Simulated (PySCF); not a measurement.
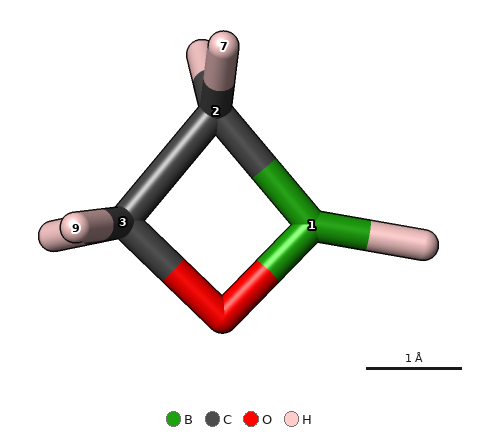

Fig. 1: The input geometry (stick view, seen on its broad side; atoms are numbered from 1 in the order of the input). Bond lengths as drawn: B–C 1.58 Å, B–H 1.19 Å, B–O 1.36 Å, C–C 1.53 Å, C–H 1.09 Å and C–O 1.45 Å.

## C₂H₅BO: geometry relaxation (part 1 of 2)

The run: geometry relaxation of C₂H₅BO, SMILES B1CCO1. Method and program: B3LYP/6-31G*, RKS (PySCF 2.14.0).

The geometry comes from this level: PBE0-D4/def2-TZVP symmetrised. Figures and captions count atoms from 1; the log counts them from 0 in places.

### Input (input.py)
```python
from pyscf import gto, dft, symm
from pyscf.hessian import thermo
from pyscf.geomopt.geometric_solver import kernel as optimise

system = gto.M(
    atom='geometry.xyz',
    basis='6-31g*',
    max_memory=1860,
    verbose=3,
    charge=0,
)

ks = dft.RKS(system)
ks.xc = 'b3lyp'
ks.conv_tol = 1e-10
ks.grids.level = 4
converged, mol_eq = optimise(ks, maxsteps=80)
print('converged:', converged)
print(mol_eq.tostring())

ks.reset(mol_eq)
system = mol_eq
ks.kernel()
etot = ks.e_tot
print(f'total energy: {etot:.8f} hartree')
hess = ks.Hessian().kernel()
modes = thermo.harmonic_analysis(system, hess)
thermo.dump_normal_mode(system, modes)
symm.geom.TOLERANCE = 1e-3  # for the symmetry number
th = thermo.thermo(ks, modes['freq_au'], 298.15, 101325)
thermo.dump_thermo(system, th)
```

### File geometry.xyz
```
9

B     -0.176378     0.505525    -0.887192
C      0.732222     0.820825     0.365808
C      0.127622    -0.515775     0.812508
O     -0.658578    -0.674675    -0.401392
H     -0.470778     0.976625    -1.944692
H      0.462496     1.682852     0.976993
H      1.812408     0.817924     0.215846
H     -0.531297    -0.477507     1.682023
H      0.826849    -1.347712     0.916233
```

Launch command:
```bash
OMP_NUM_THREADS=1 python input.py
```

### Log
```
#|     Arguments passed to driver run_optimizer():      |#
customengine              <pyscf.geomopt.geometric_solver.PySCFEngine object>
maxiter                   80
----------------------------------------------------------
Custom engine selected.
Bonds will be generated from interatomic distances less than 1.20 times sum of covalent radii
27 internal coordinates being used (instead of 27 Cartesians)
Internal coordinate system (atoms numbered from 1):
Distance 1-2
Distance 1-4
Distance 1-5
Distance 2-3
Distance 2-6
Distance 2-7
Distance 3-4
Distance 3-8
Distance 3-9
Angle 2-1-5
Angle 4-1-5
Angle 1-2-3
Angle 1-2-6
Angle 1-2-7
Angle 3-2-6
Angle 3-2-7
Angle 6-2-7
Angle 2-3-4
Angle 2-3-8
Angle 2-3-9
Angle 4-3-8
Angle 4-3-9
Angle 8-3-9
Angle 1-4-3
Out-of-Plane 1-2-4-5
Dihedral 4-1-2-3
Dihedral 4-1-2-6
Dihedral 4-1-2-7
Dihedral 5-1-2-3
Dihedral 5-1-2-6
Dihedral 5-1-2-7
Dihedral 2-1-4-3
Dihedral 5-1-4-3
Dihedral 1-2-3-4
Dihedral 1-2-3-8
Dihedral 1-2-3-9
Dihedral 6-2-3-4
Dihedral 6-2-3-8
Dihedral 6-2-3-9
Dihedral 7-2-3-4
Dihedral 7-2-3-8
Dihedral 7-2-3-9
Dihedral 2-3-4-1
Dihedral 8-3-4-1
Dihedral 9-3-4-1
Translation-X 1-9
Translation-Y 1-9
Translation-Z 1-9
Rotation-A 1-9
Rotation-B 1-9
Rotation-C 1-9
<class 'geometric.internal.Distance'> : 9
<class 'geometric.internal.Angle'> : 15
<class 'geometric.internal.OutOfPlane'> : 1
<class 'geometric.internal.Dihedral'> : 20
<class 'geometric.internal.TranslationX'> : 1
<class 'geometric.internal.TranslationY'> : 1
<class 'geometric.internal.TranslationZ'> : 1
<class 'geometric.internal.RotationA'> : 1
<class 'geometric.internal.RotationB'> : 1
<class 'geometric.internal.RotationC'> : 1
> ===== Optimization Info: ====
> Job type: Energy minimization
> Maximum number of optimization cycles: 80
> Initial / maximum trust radius (Angstrom): 0.100 / 0.300
> Convergence Criteria:
> Will converge when all 5 criteria are reached:
>  |Delta-E| < 1.00e-06
>  RMS-Grad  < 3.00e-04
>  Max-Grad  < 4.50e-04
>  RMS-Disp  < 1.20e-03
>  Max-Disp  < 1.80e-03
> === End Optimization Info ===

Geometry optimization cycle 1
Cartesian coordinates (Angstrom)
 Atom        New coordinates             dX        dY        dZ
   B  -0.176378   0.505525  -0.887192    0.000000  0.000000  0.000000
   C   0.732222   0.820825   0.365808    0.000000  0.000000  0.000000
   C   0.127622  -0.515775   0.812508    0.000000  0.000000  0.000000
   O  -0.658578  -0.674675  -0.401392    0.000000  0.000000  0.000000
   H  -0.470778   0.976625  -1.944692    0.000000 -0.000000  0.000000
   H   0.462496   1.682852   0.976993    0.000000 -0.000000  0.000000
   H   1.812408   0.817924   0.215846    0.000000  0.000000  0.000000
   H  -0.531297  -0.477507   1.682023    0.000000  0.000000  0.000000
   H   0.826849  -1.347712   0.916233   -0.000000  0.000000  0.000000

WARN: Mole.unit (angstrom) is changed to Bohr

converged SCF energy = -179.302324929348
--------------- RKS_Scanner gradients ---------------
         x                y                z
0 B     0.0012870977    -0.0033199203     0.0060845862
1 C    -0.0031435550    -0.0050272465     0.0000528558
2 C    -0.0016242075     0.0033533352    -0.0065902634
3 O     0.0055130352     0.0044402940     0.0047219897
4 H     0.0002391514     0.0002546933     0.0001288620
5 H     0.0002571066    -0.0020034597    -0.0017616550
6 H    -0.0026986732    -0.0001193185    -0.0001036793
7 H     0.0011878937     0.0005041255    -0.0018900905
8 H    -0.0010260031     0.0019150134    -0.0006347437
----------------------------------------------
cycle 1: E = -179.302324929  dE = -179.302  norm(grad) = 0.0154781
Step    0 : Gradient = 5.159e-03/8.509e-03 (rms/max) Energy = -179.3023249293
Hessian Eigenvalues: 2.30000e-02 2.39301e-02 5.00000e-02 ... 3.47492e-01 3.59262e-01 4.89073e-01

Geometry optimization cycle 2
Cartesian coordinates (Angstrom)
 Atom        New coordinates             dX        dY        dZ
   B  -0.179315   0.508119  -0.895656   -0.002937  0.002594 -0.008464
   C   0.736367   0.827307   0.365692    0.004145  0.006482 -0.000116
   C   0.127429  -0.520231   0.816931   -0.000193 -0.004456  0.004423
   O  -0.662915  -0.676299  -0.407522   -0.004337 -0.001624 -0.006130
   H  -0.476214   0.976113  -1.954008   -0.005436 -0.000512 -0.009316
   H   0.467255   1.691504   0.981241    0.004759  0.008652  0.004248
   H   1.820954   0.824237   0.218029    0.008546  0.006313  0.002183
   H  -0.534192  -0.485487   1.688779   -0.002895 -0.007980  0.006756
   H   0.825974  -1.356943   0.921900   -0.000875 -0.009231  0.005667
converged SCF energy = -179.302625877361
--------------- RKS_Scanner gradients ---------------
         x                y                z
0 B    -0.0000722884    -0.0001471064     0.0000439759
1 C     0.0000089546    -0.0007580430     0.0008668925
2 C    -0.0010824615     0.0002261149    -0.0021707487
3 O     0.0007397591     0.0001974518     0.0011005465
4 H     0.0000440141     0.0001774213    -0.0001238217
5 H    -0.0000206917     0.0002724564    -0.0002282340
6 H     0.0000534106     0.0002243869    -0.0002701260
7 H     0.0001084273    -0.0000635661     0.0004244618
8 H     0.0002123208    -0.0001317295     0.0003650811
----------------------------------------------
cycle 2: E = -179.302625877  dE = -0.000300948  norm(grad) = 0.00312743
Step    1 : Displace = 9.604e-03/1.094e-02 (rms/max) Trust = 1.000e-01 (=) Grad = 1.042e-03/2.436e-03 (rms/max) E (change) = -179.3026258774 (-3.009e-04) Quality = 1.047
Hessian Eigenvalues: 2.30000e-02 2.39301e-02 4.99990e-02 ... 3.47469e-01 3.57159e-01 4.91671e-01

Geometry optimization cycle 3
Cartesian coordinates (Angstrom)
 Atom        New coordinates             dX        dY        dZ
   B  -0.179422   0.508336  -0.896368   -0.000106  0.000217 -0.000712
   C   0.736731   0.828509   0.364815    0.000364  0.001202 -0.000878
   C   0.128433  -0.519639   0.817785    0.001005  0.000592  0.000854
   O  -0.663056  -0.676220  -0.408316   -0.000141  0.000079 -0.000794
   H  -0.477257   0.974857  -1.954684   -0.001044 -0.001256 -0.000676
   H   0.467733   1.690931   0.982786    0.000478 -0.000572  0.001545
   H   1.821576   0.823641   0.219541    0.000622 -0.000596  0.001512
   H  -0.534652  -0.485030   1.688068   -0.000460  0.000457 -0.000711
   H   0.826135  -1.356799   0.920936    0.000161  0.000144 -0.000965
converged SCF energy = -179.302635193547
--------------- RKS_Scanner gradients ---------------
         x                y                z
0 B    -0.0000614259     0.0001357147    -0.0002540406
1 C     0.0001671802    -0.0000935369     0.0003931401
2 C    -0.0004522499     0.0000270410    -0.0008262082
3 O     0.0001938083    -0.0001116475     0.0004774155
4 H     0.0000183542     0.0000128903     0.0000179467
5 H    -0.0000309815     0.0001031842    -0.0000561348
6 H     0.0000451607     0.0000563430    -0.0000973654
7 H     0.0000545727    -0.0000650894     0.0001791697
8 H     0.0000570214    -0.0000675186     0.0001740781
----------------------------------------------
cycle 3: E = -179.302635194  dE = -9.31619e-06  norm(grad) = 0.0012456
Step    2 : Displace = 1.351e-03/1.922e-03 (rms/max) Trust = 1.414e-01 (+) Grad = 4.152e-04/9.423e-04 (rms/max) E (change) = -179.3026351935 (-9.316e-06) Quality = 1.328
Hessian Eigenvalues: 2.29987e-02 2.39301e-02 4.31068e-02 ... 3.47470e-01 3.53631e-01 4.97787e-01

Geometry optimization cycle 4
Cartesian coordinates (Angstrom)
 Atom        New coordinates             dX        dY        dZ
   B  -0.179263   0.508340  -0.896510    0.000159  0.000004 -0.000141
   C   0.736763   0.828874   0.364241    0.000032  0.000365 -0.000573
   C   0.129114  -0.519315   0.818242    0.000680  0.000323  0.000458
   O  -0.662954  -0.676082  -0.408888    0.000102  0.000138 -0.000573
   H  -0.477384   0.974517  -1.954925   -0.000126 -0.000340 -0.000241
   H   0.467916   1.690409   0.983360    0.000183 -0.000523  0.000575
   H   1.821683   0.823258   0.220222    0.000107 -0.000383  0.000682
   H  -0.534927  -0.484463   1.687505   -0.000275  0.000567 -0.000563
   H   0.826554  -1.356558   0.920115    0.000419  0.000240 -0.000821
converged SCF energy = -179.302636840798
--------------- RKS_Scanner gradients ---------------
         x                y                z
0 B    -0.0000001981     0.0000773103    -0.0000821097
1 C     0.0000661594     0.0000734332     0.0000263441
2 C    -0.0000564236    -0.0000263070    -0.0000656308
3 O     0.0000064584    -0.0000403445     0.0000651357
4 H    -0.0000110563    -0.0000256801     0.0000111079
5 H    -0.0000204909    -0.0000173790     0.0000072053
6 H    -0.0000056040    -0.0000264020    -0.0000001755
7 H     0.0000100006    -0.0000101941     0.0000222358
8 H     0.0000025394    -0.0000070671     0.0000238097
----------------------------------------------
cycle 4: E = -179.302636841  dE = -1.64725e-06  norm(grad) = 0.000202501
Step    3 : Displace = 6.854e-04/9.087e-04 (rms/max) Trust = 2.000e-01 (+) Grad = 6.750e-05/1.128e-04 (rms/max) E (change) = -179.3026368408 (-1.647e-06) Quality = 1.058
Hessian Eigenvalues: 2.29936e-02 2.39301e-02 4.20927e-02 ... 3.47472e-01 3.53897e-01 4.92094e-01

Geometry optimization cycle 5
Cartesian coordinates (Angstrom)
 Atom        New coordinates             dX        dY        dZ
   B  -0.179115   0.508301  -0.896494    0.000148 -0.000039  0.000016
   C   0.736802   0.828853   0.364179    0.000039 -0.000021 -0.000063
   C   0.129234  -0.519315   0.818190    0.000120 -0.000000 -0.000052
   O  -0.662841  -0.676105  -0.409084    0.000113 -0.000024 -0.000196
   H  -0.477087   0.974691  -1.954895    0.000296  0.000174  0.000030
   H   0.468007   1.690453   0.983240    0.000091  0.000044 -0.000120
   H   1.821731   0.823397   0.220172    0.000048  0.000139 -0.000050
   H  -0.534970  -0.484457   1.687297   -0.000043  0.000006 -0.000208
   H   0.826659  -1.356558   0.919913    0.000106  0.000001 -0.000202
converged SCF energy = -179.302636890169
--------------- RKS_Scanner gradients ---------------
         x                y                z
0 B     0.0000091408     0.0000194500     0.0000005800
1 C     0.0000253896     0.0000378011    -0.0000056756
2 C    -0.0000179692    -0.0000114860    -0.0000129335
3 O    -0.0000053498    -0.0000121308     0.0000108379
4 H    -0.0000089113    -0.0000145979     0.0000026748
5 H    -0.0000078681    -0.0000091044     0.0000040290
6 H    -0.0000033479    -0.0000114871     0.0000024172
7 H     0.0000019864    -0.0000009847     0.0000032544
8 H    -0.0000017219    -0.0000001055     0.0000027037
----------------------------------------------
cycle 5: E = -179.30263689  dE = -4.93717e-08  norm(grad) = 6.41778e-05
```

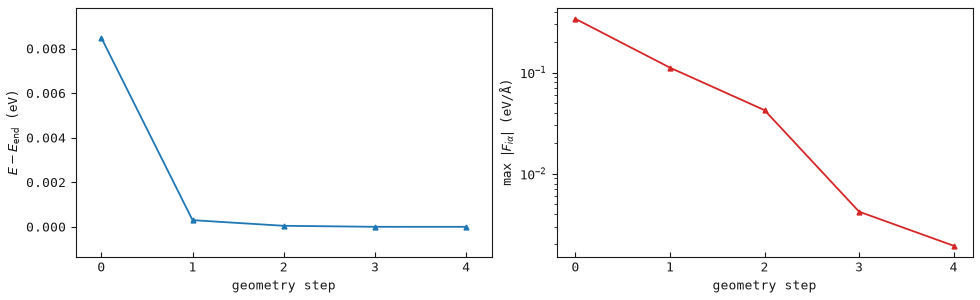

Fig. 2: Progress of the relaxation, step by step (steps are counted from 0). The atom that moves furthest after the best rigid fit is H5 (0.012 Å). Largest moves by element: H 0.012 Å, B 0.010 Å, C 0.009 Å, O 0.009 Å. Among the contacts that change: C3–O4 1.455 → 1.469 Å, C2–C3 1.533 → 1.547 Å, B1–C2 1.580 → 1.591 Å, B1–O4 1.364 → 1.369 Å. Over 4 geometry steps the energy falls by 0.008 eV. The largest force component goes from 0.34 to 0.0019 eV/Å. (Atoms are counted from 1 in the order of the input.)

```
Step    4 : Displace = 1.145e-04/1.794e-04 (rms/max) Trust = 2.828e-01 (+) Grad = 2.139e-05/4.589e-05 (rms/max) E (change) = -179.3026368902 (-4.937e-08) Quality = 1.192
Hessian Eigenvalues: 2.29936e-02 2.39301e-02 4.20927e-02 ... 3.47472e-01 3.53897e-01 4.92094e-01
Converged! =D

converged: True
B          -0.17911485        0.50830094       -0.89649430
C           0.73680182        0.82885302        0.36417876
C           0.12923413       -0.51931548        0.81819027
O          -0.66284059       -0.67610546       -0.40908411
H          -0.47708718        0.97469119       -1.95489526
H           0.46800739        1.69045282        0.98324043
H           1.82173082        0.82339733        0.22017212
H          -0.53497001       -0.48445740        1.68729749
H           0.82665930       -1.35655759        0.91991265
converged SCF energy = -179.302636890171
total energy: -179.30263689 hartree
Mode                                 0                   1                   2
Irrep
Freq [cm^-1]                      252.8702            606.9166            787.6777
Reduced mass [au]                   1.7967              1.1001              4.1416
Force const [Dyne/A]                0.0677              0.2387              1.5140
Char temp [K]                     363.8238            873.2178           1133.2929
Normal mode                   x     y     z       x     y     z       x     y     z
       0   B                -0.09  0.05  0.05   -0.02  0.01  0.01    0.04 -0.06  0.13
       1   C                 0.03 -0.02 -0.02   -0.06  0.04  0.04    0.05  0.06  0.02
       2   C                -0.06  0.04  0.03    0.01 -0.00 -0.00    0.02  0.07 -0.05
       3   O                 0.09 -0.06 -0.05   -0.00  0.00  0.00   -0.10 -0.10 -0.07
       4   H                -0.26  0.16  0.15    0.47 -0.30 -0.27    0.24  0.20  0.19
       5   H                 0.34  0.03  0.04    0.42  0.03  0.24    0.01  0.09 -0.03
       6   H                 0.00 -0.25 -0.23   -0.11 -0.22 -0.42    0.04  0.07 -0.05
       7   H                -0.20  0.20 -0.08    0.05 -0.13  0.04    0.03  0.10 -0.05
       8   H                -0.13  0.01  0.26    0.08  0.05 -0.11    0.04  0.10 -0.05
Mode                                 3                   4                   5
Irrep
Freq [cm^-1]                      826.1968            839.8440            918.4638
Reduced mass [au]                   1.1022              1.8780              3.3214
Force const [Dyne/A]                0.4433              0.7804              1.6508
Char temp [K]                    1188.7133           1208.3486           1321.4649
Normal mode                   x     y     z       x     y     z       x     y     z
       0   B                -0.05  0.03  0.03   -0.06 -0.05 -0.06   -0.04  0.01 -0.08
       1   C                 0.03 -0.02 -0.01    0.09  0.03  0.11   -0.06 -0.12  0.04
       2   C                 0.04 -0.03 -0.02   -0.00  0.07 -0.08    0.11  0.10  0.08
```

Time and hardware: the PySCF run behind this (9 atoms in its input) took 5.6 min of wall time on one thread of Intel Xeon at 2.7 GHz. The host was shared with other jobs.
